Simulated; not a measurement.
**Single-point calculation, with input and output: Nb**

The run: single-point calculation of Nb (P6₃/mmc, 4 atoms in the cell). Method and program: DFT, PBEsol, plane waves, PAW.

The structure was built on a prototype by a generator; it need not be a known phase. The run did not end well. Figures and captions count atoms from 1; the log counts them from 0 in places.

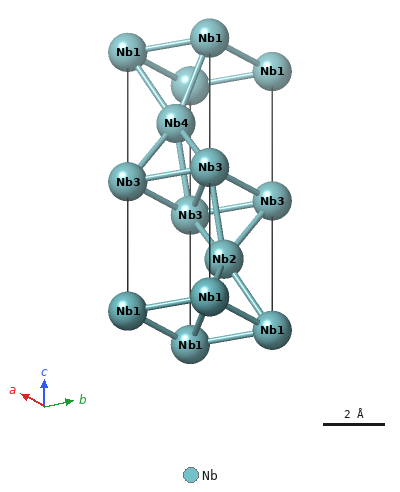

Figure 1. The structure as given in the input (ball-and-stick view of the cell of the calculation, seen at an oblique angle; atoms are numbered from 1 in the order of the input). Near neighbours in the crystal (not all of them lie inside the picture): Nb has 12 Nb at 2.83 to 3.07 Å.

### The input
```yaml
crystal:
  lattice:
    - [2.826921453, 0.0, 0.0]
    - [-1.4134607265, 2.4481857928, 0.0]
    - [0.0, 0.0, 10.4146917252]
  atoms:
    - { symbol: Nb, position: [0.0, 0.0, 0.0] }
    - { symbol: Nb, position: [0.3333333333, 0.6666666667, 0.25] }
    - { symbol: Nb, position: [0.0, 0.0, 0.5] }
    - { symbol: Nb, position: [0.6666666667, 0.3333333333, 0.75] }
basis:
  ecutwfc: 420
kpoints:
  mp_grid: { grid: [18, 18, 5], shift: [0.5, 0.5, 0.5] }
hamiltonian:
  xc: pbesol
scf:
  occupations: { method: gaussian, width: 0.1 }
  eigensolver: { kind: davidson }
output:
  forces: true
  eigenvalues: true
  stress: true
magnetization:
  spin_polarized: true
```

Run on 1 thread of Arm Neoverse V1, 24 GiB of memory available, shared host.

Command:
```bash
dft run input.yaml --threads 1 --pin off --max-ram 2560MiB --backend cpu --events-out ev --progress --plain --runs-dir out
```

### Output
```
Warning: crystal.symmetry: narrowed to the stabiliser of the k-point mesh — unitary ops 24 → 8; excluded 16 operations that carry a point of the 18×18×5 mesh (shift [0.5, 0.5, 0.5]) off the mesh (the run samples exactly the mesh kpoints.mp_grid names, as under crystal.symmetry.detect: false, and its converged state has the mesh's symmetry, not the crystal's; ε∞, the Born charges and the force constants of a linear response (`dielectric:` by the response, `phonons.method: dfpt`) are averaged over those of the crystal's operations that the state keeps within a tolerance, where `mesh_tensors`, `unaveraged_element` or `gamma_mean_max_change_ev_ang2` stands beside them; a row that `dielectric.field_direction` solves alone is averaged likewise, with nothing beside; a Γ-centred mesh of equal divisions is mapped onto itself by every operation and keeps the whole group, as does a half-shifted one under kpoints.further_shifts: images)
band count auto-derived: 36 (N_el = 52.0; filled up to band 26; 32 by the electrons, moments and atoms)
Engine: dft, aarch64-unknown-linux-gnu
Pseudopotentials: kind: paw
Pseudopotential: Nb, paw, valence charge 13, recommended cutoff 420 eV (normal), Nb.paw
Functional definition: PBEsol
  exchange = pbesol_x
  correlation = pbesol_c
Crystal: 4 atoms, lattice volume = 72.078 Å³
Basis set: ecut = 420 eV, 1427 PW (Γ), exchange–correlation on 40×40×144 points (8 copies of the dense FFT grid, shifted against one another)
Bands: 36, of which v1, the nominal top of the filled ones, is band 26 counted from 1 (25 counted from 0)
Symmetry: 8 space group operations
k-points: 270 of 1620
Non-local potential: Nb, projectors of the file, l = 0: 3, l = 1: 2, l = 2: 2, l = 3: 1
PAW form: soft (Blöchl's): semilocal exchange-correlation on the pseudo side does not see the compensation charge
PAW frozen core: Nb, regenerated for the run's functional, and the local potential with it (the file was generated under x = pbe(κ = 0.804, μ = 0.2195149727645171), c = pbe(β = 0.06672455060314922))
PAW one-centre angular grid: Nb, 590 points (default); XC on 64 Gauss nodes
Initial density: superposition of atomic densities (chi_scale 0.1, normalization cell)
Initial wavefunctions: pseudopotential atomic-orbital guess
Functional: x = pbesol(κ = 0.804, μ = 0.12345679012345678), c = pbesol(β = 0.046)
iter 1 solved again at ethr=9.62e-3 eV; its pass at ethr=1.00e-1 eV (dr2=5.00e0 eV) is discarded
SCF iter   1: F=—  HF=-17982.561666 eV  |F-HF|=—  |Δ(HF+E_count)|=         —  Δρ=4.00e-2 (↑4.00e-2 ↓4.00e-2)  dr2=4.94e0  dr2_m=0.00e0  M=0.000 μB ∫|m|=0.000 μB  β_m=0.30  ethr=9.62e-3  ⟨swp⟩=2.1  Hψ=45085  notcnv=0
preconditioner: auto → Kerker (q_TF=auto, 2.584 Å⁻¹)  [metal: Δε(μ)=0.016 eV  Ē_g=4.864 eV  σ=0.100 eV  W_gap=0.09  n_scr=14 (ndim 8)  ℏωp=19.6 eV  f_vac=0.000  D(μ)=5.53/eV (n_scr^D=66)]
spin=Collinear: Kerker preconditioning applied to the charge; magnetization (m = ρ↑ − ρ↓) channel mixes plain (no charge-response kernel on spin).
SCF iter   2: F=—  HF=-17981.619547 eV  |F-HF|=—  |Δ(HF+E_count)|=   9.42e-1  Δρ=2.99e-2 (↑2.99e-2 ↓2.99e-2)  dr2=2.70e0  dr2_m=0.00e0  M=0.000 μB ∫|m|=0.000 μB  β_m=0.65  ethr=9.50e-3  ⟨swp⟩=2.0  Hψ=19440  notcnv=0
iter 3 solved again at ethr=4.63e-5 eV; its pass at ethr=5.20e-3 eV (dr2=2.41e-2 eV) is discarded
SCF iter   3: F=—  HF=-17975.288215 eV  |F-HF|=—  |Δ(HF+E_count)|=    6.33e0  Δρ=6.12e-2 (↑6.12e-2 ↓5.69e-2)  dr2=1.01e-1  dr2_m=2.27e0  M=7.158 μB ∫|m|=7.158 μB  ethr=4.63e-5  ⟨swp⟩=3.1  Hψ=45780  notcnv=0  defer=2
Mixer restart at iter 3: flushing history
SCF iter   4: F=—  HF=-17979.427040 eV  |F-HF|=—  |Δ(HF+E_count)|=         —  Δρ=3.78e-2 (↑3.53e-2 ↓3.78e-2)  dr2=3.23e-2  dr2_m=8.70e-1  M=2.843 μB ∫|m|=2.843 μB  β_m=0.65  ethr=4.63e-5  ⟨swp⟩=3.2  Hψ=53520  notcnv=0  defer=2
SCF iter   5: F=—  HF=-17980.171545 eV  |F-HF|=—  |Δ(HF+E_count)|=   7.45e-1  Δρ=2.14e-2 (↑2.12e-2 ↓2.14e-2)  dr2=6.53e-3  dr2_m=2.98e-1  M=1.763 μB ∫|m|=1.763 μB  β_m=0.82  ethr=4.63e-5  ⟨swp⟩=2.7  Hψ=43700  notcnv=0
SCF iter   6: F=—  HF=-17980.603164 eV  |F-HF|=—  |Δ(HF+E_count)|=   4.32e-1  Δρ=3.20e-3 (↑2.52e-3 ↓3.20e-3)  dr2=3.98e-2  dr2_m=3.34e-3  M=0.247 μB ∫|m|=0.247 μB  β_m=0.83  ethr=1.26e-5  ⟨swp⟩=3.9  Hψ=53393  notcnv=0  defer=18
SCF iter   7: F=—  HF=-17980.605779 eV  |F-HF|=—  |Δ(HF+E_count)|=   2.62e-3  Δρ=1.50e-3 (↑1.50e-3 ↓1.32e-3)  dr2=4.44e-3  dr2_m=1.05e-3  M=0.139 μB ∫|m|=0.139 μB  β_m=0.84  ethr=1.26e-5  ⟨swp⟩=3.3  Hψ=40185  notcnv=0  defer=15
Mixer restart at iter 7: flushing history
SCF iter   8: F=—  HF=-17980.608089 eV  |F-HF|=—  |Δ(HF+E_count)|=         —  Δρ=1.25e-4 (↑1.25e-4 ↓1.25e-4)  dr2=1.42e-4  dr2_m=0.00e0  M=0.000 μB ∫|m|=0.000 μB  β_m=0.84  ethr=8.54e-6  ⟨swp⟩=3.0  Hψ=19165  notcnv=0  defer=3
SCF iter   9: F=—  HF=-17980.608102 eV  |F-HF|=—  |Δ(HF+E_count)|=   1.33e-5  Δρ=1.28e-4 (↑1.28e-4 ↓1.28e-4)  dr2=2.03e-4  dr2_m=0.00e0  M=0.000 μB ∫|m|=0.000 μB  β_m=0.84  ethr=2.72e-7  ⟨swp⟩=3.4  Hψ=19709  notcnv=0
SCF iter  10: F=—  HF=-17980.608087 eV  |F-HF|=—  |Δ(HF+E_count)|=   1.47e-5  Δρ=2.90e-5 (↑2.90e-5 ↓2.90e-5)  dr2=6.58e-6  dr2_m=0.00e0  M=0.000 μB ∫|m|=0.000 μB  β_m=0.92  ethr=2.72e-7  ⟨swp⟩=2.0  Hψ=16928  notcnv=0
```

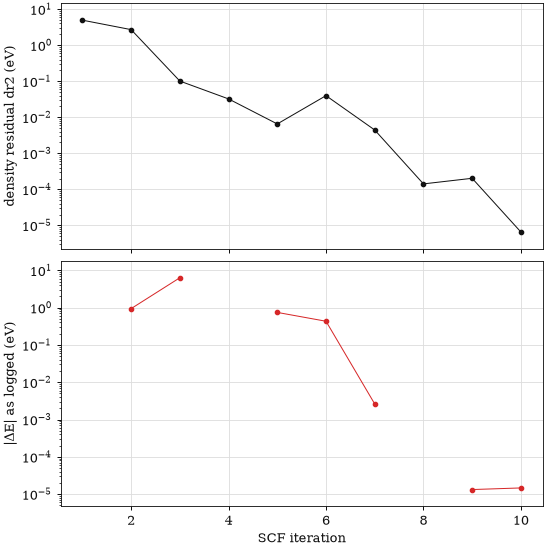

Figure 2. Convergence of the self-consistent field: density residual dr2 and size of the energy change against the SCF iteration. The run ended after 10 iterations.

### What the run reported

```csv
quantity,value
outcome,stopped at the time limit
space group (tolerance 0.01 Å),P6₃/mmc (194)
wall time,76 s
peak memory,0.81 GiB
```

### What went wrong

Settings chosen away from the usual ones: kpoints.mp_grid.shift set to [0.5, 0.5, 0.5]; scf.eigensolver.kind set to davidson; magnetization set to {"spin_polarized": true}. The run was cut off by its time limit, so the output is incomplete. The program warns: spin is on but no starting moments are given; the k-point mesh lowers the symmetry that the run can use.
